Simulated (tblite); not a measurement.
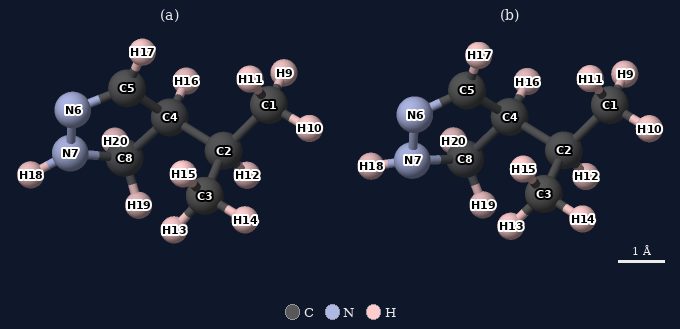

The structure of C$_{6}$H$_{12}$N$_{2}$ before (left) and after (right) a relaxation, at one scale.

A ball-and-stick model, seen from a free direction.

These are results of GFN2-xTB geometry optimisation, gas phase in tblite 0.8.0, not measurements. 

Summarise the run.

After 64 geometry steps the energy has fallen by 0.181 eV. The atom that moves furthest after the best rigid fit is H18 (0.23 Å). By element the largest moves are H 0.23 Å, N 0.20 Å, C 0.07 Å. Some distances before and after: N7–C8 1.434 → 1.467 Å, C5–H17 1.094 → 1.072 Å, C5–N6 1.291 → 1.270 Å, C4–C8 1.523 → 1.542 Å. Among the angles between lasting bonds that change: C8–N7–H18 126.3° → 118.3°, N6–N7–H18 119.6° → 113.8°, C5–C4–H16 107.3° → 110.9°.
